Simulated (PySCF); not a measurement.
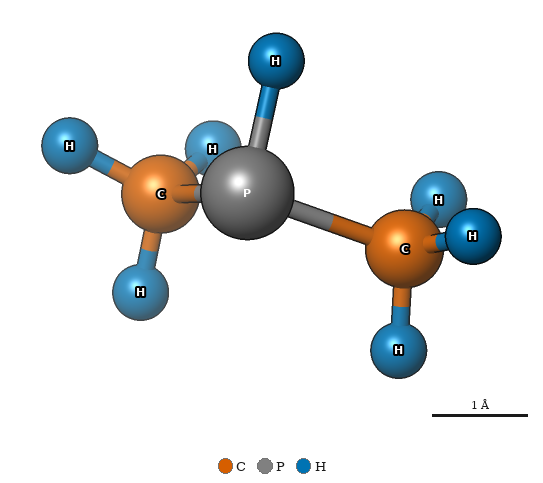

Figure 1. The structure (ball-and-stick view, seen at a tilt). Bond lengths as drawn: C–H 1.09 Å, C–P 1.84 Å and H–P 1.42 Å.

# C$_{2}$H$_{7}$P: energy and gradient calculation

C$_{2}$H$_{7}$P (dimethylphosphine), computed with HF/STO-3G, RHF (PySCF 2.14.0).

The geometry comes from this level: PBE0-D4/def2-TZVP.

Output
```
PySCF version 2.14.0

[INPUT] num. atoms = 10
[INPUT] num. electrons = 34
[INPUT] charge = 0
[INPUT] spin (= nelec alpha-beta = 2S) = 0
[INPUT] symmetry False subgroup None
[INPUT] Mole.unit = angstrom
[INPUT] Symbol           X                Y                Z      unit          X                Y                Z       unit  Magmom
[INPUT]  1 C     -0.939890000000   0.562750000000  -0.912230000000 AA   -1.776134687217   1.063443376599  -1.723864862612 Bohr   0.0
[INPUT]  2 P      0.641740000000   0.851990000000  -0.010090000000 AA    1.212712843178   1.610027760868  -0.019067336597 Bohr   0.0
[INPUT]  3 C      0.649850000000  -0.610720000000   1.112180000000 AA    1.228038522049  -1.154093538794   2.101715601219 Bohr   0.0
[INPUT]  4 H     -1.045210000000  -0.461770000000  -1.274720000000 AA   -1.975160642657  -0.872618832540  -2.408871685506 Bohr   0.0
[INPUT]  5 H     -1.003490000000   1.248870000000  -1.759000000000 AA   -1.896321268740   2.360022265186  -3.324028253110 Bohr   0.0
[INPUT]  6 H     -1.773550000000   0.787080000000  -0.243020000000 AA   -3.351523768222   1.487365638123  -0.459241242792 Bohr   0.0
[INPUT]  7 H      1.509100000000   0.316840000000  -1.001430000000 AA    2.851785694581   0.598740825307  -1.892428432923 Bohr   0.0
[INPUT]  8 H     -0.090800000000  -0.454900000000   1.899770000000 AA   -0.171587132111  -0.859636414065   3.590044999665 Bohr   0.0
[INPUT]  9 H      1.627440000000  -0.693200000000   1.591080000000 AA    3.075415884162  -1.309958149549   3.006705442273 Bohr   0.0
[INPUT] 10 H      0.424820000000  -1.546950000000   0.597430000000 AA    0.802793452238  -2.923311828396   1.128979078599 Bohr   0.0

nuclear repulsion = 113.554273282389
number of shells = 18
number of NR pGTOs = 78
number of NR cGTOs = 26
basis = sto-3g
ecp = {}

******** <class 'pyscf.scf.hf.RHF'> ********
method = RHF
initial guess = minao
damping factor = 0
level_shift factor = 0
DIIS = <class 'pyscf.scf.diis.CDIIS'>
diis_start_cycle = 1
diis_space = 8
diis_damp = 0
SCF conv_tol = 1e-10
SCF conv_tol_grad = None
SCF max_cycles = 50
direct_scf = True
direct_scf_tol = 1e-13
Set gradient conv threshold to 1e-05
Initial guess from minao.
init E= -415.698450622345
  HOMO = -0.200353897527651  LUMO = 0.333386145559183  gap/eV = 14.52381
cycle= 1 E= -415.797755441185  delta_E= -0.0993  |g|= 0.166  |ddm|=  3.5
  HOMO = -0.238506156005207  LUMO = 0.489314710843588  gap/eV = 19.80501
cycle= 2 E= -415.810497784714  delta_E= -0.0127  |g|= 0.0377  |ddm|= 0.301
  HOMO = -0.267740514156868  LUMO = 0.473315309344763  gap/eV = 20.16516
cycle= 3 E= -415.811140684044  delta_E= -0.000643  |g|= 0.00744  |ddm|= 0.0853
  HOMO = -0.266072168385044  LUMO = 0.474331186455497  gap/eV = 20.14740
cycle= 4 E= -415.81117182765  delta_E= -3.11e-05  |g|= 0.00145  |ddm|= 0.0191
  HOMO = -0.265718604573976  LUMO = 0.474778025984598  gap/eV = 20.14994
cycle= 5 E= -415.811172997526  delta_E= -1.17e-06  |g|= 0.000314  |ddm|= 0.00416
  HOMO = -0.265760251109711  LUMO = 0.474784628602709  gap/eV = 20.15125
cycle= 6 E= -415.811173072326  delta_E= -7.48e-08  |g|= 3.3e-05  |ddm|= 0.00124
  HOMO = -0.265771602309813  LUMO = 0.474782326197703  gap/eV = 20.15150
cycle= 7 E= -415.811173073132  delta_E= -8.06e-10  |g|= 3.19e-06  |ddm|= 0.000136
  HOMO = -0.26577061345671  LUMO = 0.474783072253109  gap/eV = 20.15149
cycle= 8 E= -415.811173073139  delta_E= -6.93e-12  |g|= 3.54e-07  |ddm|= 8.79e-06
  HOMO = -0.265770580823605  LUMO = 0.474783153377533  gap/eV = 20.15149
```

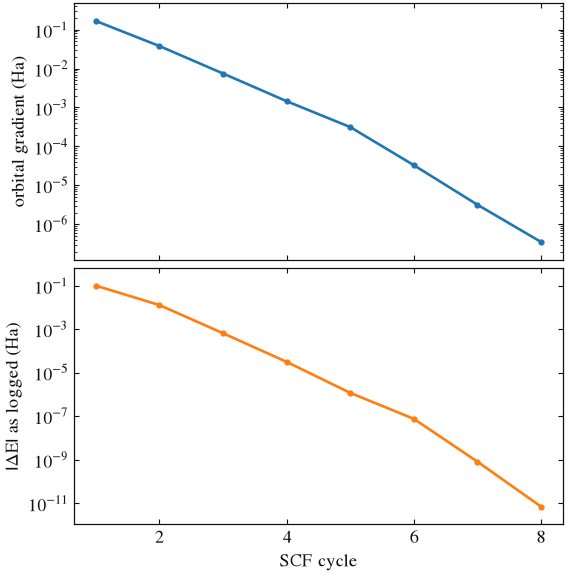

Figure 2. Convergence of the self-consistent field: orbital gradient and size of the energy change against the SCF cycle. The residual falls at every step.

```
Extra cycle  E= -415.811173073139  delta_E= -2.27e-13  |g|= 1.22e-07  |ddm|= 8.53e-07
converged SCF energy = -415.811173073139
E(HF) = -415.811173073

******** <class 'pyscf.grad.rhf.Gradients'> for <class 'pyscf.scf.hf.RHF'> ********
unit = Eh/Bohr
--------------- RHF gradients ---------------
         x                y                z
0 C     0.0006552404    -0.0004457909    -0.0022611529
1 P    -0.0161226533     0.0043975640     0.0152105673
2 C     0.0018406320    -0.0013271349    -0.0007311650
3 H     0.0012870759    -0.0072319048    -0.0012475018
4 H     0.0005734989     0.0063542640    -0.0044779388
5 H    -0.0040238660     0.0035000167     0.0065210366
6 H     0.0159944816    -0.0064284981    -0.0162879001
7 H    -0.0050895227     0.0042906940     0.0051544668
8 H     0.0067781344     0.0017743420     0.0034186575
9 H    -0.0018930213    -0.0048835521    -0.0052990696
----------------------------------------------
Dipole moment(X, Y, Z, Debye): -0.14364, -0.44538, -0.14536
 ** Mulliken pop  **
pop of  0 C 1s            1.99230
pop of  0 C 2s            1.23612
pop of  0 C 2px           1.06155
pop of  0 C 2py           1.01168
pop of  0 C 2pz           1.02711
pop of  1 P 1s            1.99981
pop of  1 P 2s            1.99343
pop of  1 P 3s            1.67407
pop of  1 P 2px           1.97223
pop of  1 P 2py           1.98187
pop of  1 P 2pz           1.97355
pop of  1 P 3px           0.80595
pop of  1 P 3py           1.26271
pop of  1 P 3pz           0.87737
pop of  2 C 1s            1.99230
pop of  2 C 2s            1.23612
pop of  2 C 2px           1.01764
pop of  2 C 2py           1.03626
pop of  2 C 2pz           1.04643
pop of  3 H 1s            0.94724
pop of  4 H 1s            0.94385
pop of  5 H 1s            0.94559
pop of  6 H 1s            1.12813
pop of  7 H 1s            0.94559
pop of  8 H 1s            0.94385
pop of  9 H 1s            0.94724
 ** Mulliken atomic charges  **
charge of    0C =     -0.32876
charge of    1P =      0.45901
charge of    2C =     -0.32876
charge of    3H =      0.05276
charge of    4H =      0.05615
charge of    5H =      0.05441
charge of    6H =     -0.12813
charge of    7H =      0.05441
charge of    8H =      0.05615
charge of    9H =      0.05276
```

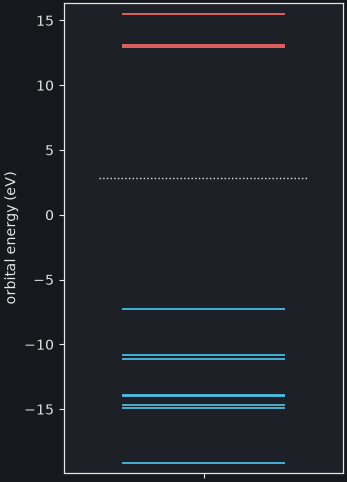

Figure 3. Orbital energies near the frontier; the dotted line parts filled from empty levels, and levels within 0.02 eV of each other stand side by side. Highest filled −7.23 eV, lowest empty 12.92 eV, 20.15 eV apart.

This output came from the following input.

Input (run.py)
```python
import pyscf.grad
from pyscf import gto, scf

mol = gto.Mole()
mol.atom = '''
C     -0.939890     0.562750    -0.912230
P      0.641740     0.851990    -0.010090
C      0.649850    -0.610720     1.112180
H     -1.045210    -0.461770    -1.274720
H     -1.003490     1.248870    -1.759000
H     -1.773550     0.787080    -0.243020
H      1.509100     0.316840    -1.001430
H     -0.090800    -0.454900     1.899770
H      1.627440    -0.693200     1.591080
H      0.424820    -1.546950     0.597430
'''
mol.basis = 'sto-3g'
mol.verbose = 4
mol.spin = 0
mol.max_memory = 1860
mol.build()

mf = scf.RHF(mol)
mf.conv_tol = 1e-10
mf.kernel()
if not mf.converged:
    mf = mf.newton().run(mf.mo_coeff, mf.mo_occ)

e_tot = mf.e_tot
print('E(%s) = %.9f' % ('HF', e_tot))
grad = mf.Gradients().kernel()
dip = mf.dip_moment()
pop, q = mf.mulliken_pop()
```

Launched with:
```bash
OMP_NUM_THREADS=1 python run.py
```

Results in brief

```csv
quantity,value
outcome,converged
total energy,−415.811173 hartree
basis functions,26
largest force,1.220 eV/Å
HOMO,−7.23 eV
LUMO,12.92 eV
dipole moment,0.49 D
hardware,"1 thread of Arm Neoverse V1, 24 GiB of memory available, shared host"
wall time,1.3 s
peak memory,0.12 GiB
```
